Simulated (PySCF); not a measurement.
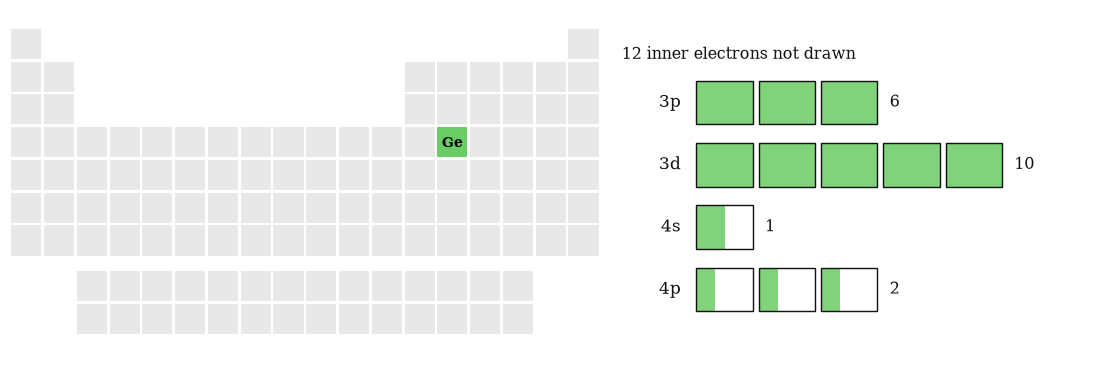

**Figure 1.** Left, the place of germanium in the periodic table; right, the outer shells of the nominal configuration: a box for each of the 2l + 1 orbitals, shaded by the share of the shell that is filled, with the electron count at the right.

## Atomic calculation, with input and output: Ge⁺

System: Ge⁺, configuration 1s2 2s2 2p6 3s2 3p6 3d10 4s1 4p2, multiplicity 4.
Method: unrestricted PBE0, aug-cc-pVTZ-PP with ECP10, scalar-relativistic core potential (PySCF).

**The input**
```python
from pyscf import gto, scf, dft, mp, cc
mol = gto.M(atom="Ge 0 0 0", charge=1, spin=3, symmetry="D2h",
            basis="aug-cc-pVTZ-PP",
            ecp="aug-cc-pVTZ-PP")
mf = dft.UKS(mol, xc="PBE0")
mf.irrep_nelec = {'Ag': (4, 3), 'B1g': (1, 1), 'B2g': (1, 1), 'B3g': (1, 1), 'B1u': (2, 1), 'B2u': (2, 1), 'B3u': (1, 1)}
mf.kernel()
```

The script is an equivalent of what the driver set up; the driver started from orbitals of its own, so the log can be shorter than this script's would be, and it computed the properties (radii, ⟨L²⟩, response) afterwards. It held the occupations shell by shell, which the script's counts by irreducible representation don't always enforce.

Hardware: 1 CPU thread, shared host.

**Log (extracts)**
```
damping factor = 0
level_shift factor = 0
DIIS = <class 'pyscf.scf.diis.CDIIS'>
diis_start_cycle = 1
diis_space = 10
diis_damp = 0
SCF conv_tol = 1e-09
SCF conv_tol_grad = None
number electrons alpha = 12  beta = 9
XC functionals = PBE0
    C. Adamo and V. Barone.,  J. Chem. Phys. 110, 6158 (1999)
    M. Ernzerhof and G. E. Scuseria.,  J. Chem. Phys. 110, 5029 (1999)
cycle= 1 E= -293.961914534505  delta_E= -0.00384  |g|= 0.071  |ddm|= 0.289
cycle= 2 E= -293.962429956189  delta_E= -0.000515  |g|= 0.051  |ddm|= 0.144
cycle= 3 E= -293.963004805208  delta_E= -0.000575  |g|= 0.000461  |ddm|= 0.0483
cycle= 4 E= -293.963004924839  delta_E= -1.2e-07  |g|= 3.54e-05  |ddm|= 0.00267
cycle= 5 E= -293.963004925319  delta_E= -4.8e-10  |g|= 2.26e-06  |ddm|= 5.63e-05
converged SCF energy = -293.963004925319  <S^2> = 3.7509987  2S+1 = 4.0004993
```

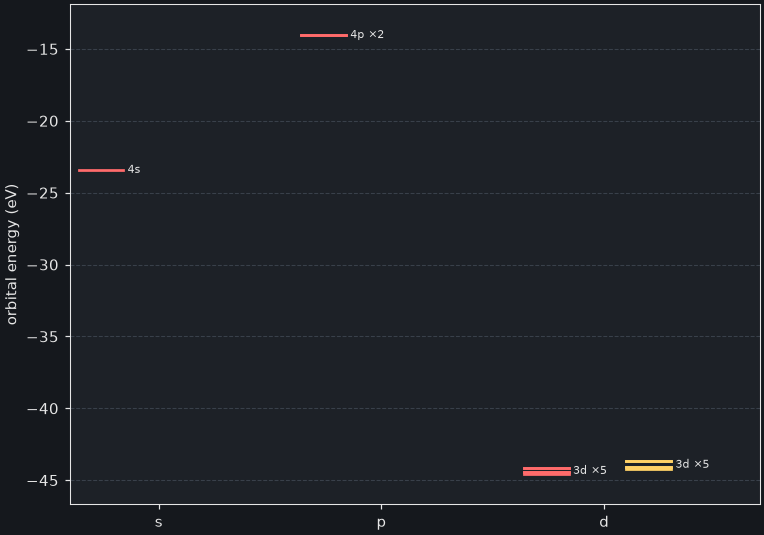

**Figure 2.** Orbital energies of the mean field, from the top down to −44.6 eV, by angular momentum, α spin at the left of each column and β at the right; ×n counts the orbitals under one label. Empty levels that the record names by l alone aren't drawn. The highest filled orbital is 4p α at −14.0 eV, the lowest empty one s β at −17.1 eV.

**Key numbers**

- outcome: converged
- total energy (valence electrons, under a core potential): −293.963005 hartree
- ⟨S²⟩: 3.751
- ⟨L²⟩: 2.00
- SCF iterations: 5

**Remarks**

This is not the ground configuration of the species.
